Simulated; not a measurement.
# Ag/AlN/Ag, plane by plane

A film of AlN between Ag on both sides, with empty space beyond the electrodes. The atoms were relaxed with PBE.

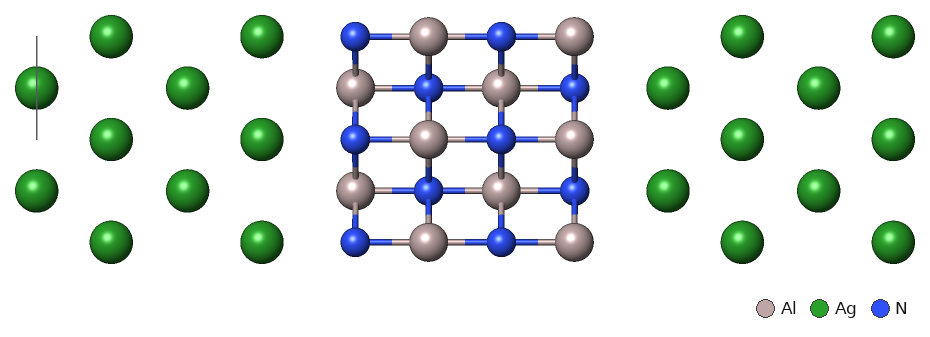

AlN has the rock-salt structure here. Left to right the picture shows four planes of Ag, four planes that hold Al and N, and four planes of Ag. From its first to its last plane the AlN film measures 6.13 Å. On both sides the electrode's nearest plane stands 2.62 Å away. To share one net in the plane, the materials are stretched (+) or compressed (−) along the interface: Ag by −1.9 %.

```
plane         atoms  distance to the next (Å)
    1          1 Ag                      2.09
    2          1 Ag                      2.14
    3          1 Ag                      2.08
    4          1 Ag                      2.62
    5  1 N and 1 Al                      2.05
    6  1 N and 1 Al                      2.04
    7  1 N and 1 Al                      2.05
    8  1 N and 1 Al                      2.62
    9          1 Ag                      2.08
   10          1 Ag                      2.14
   11          1 Ag                      2.09
   12          1 Ag
```

The run (relaxation of atoms, PBE, AlAg2N, 16 atoms, k-mesh 8×8×1, cutoff 420 eV) took 48 s on 4 threads of Arm Neoverse V2, shared host.
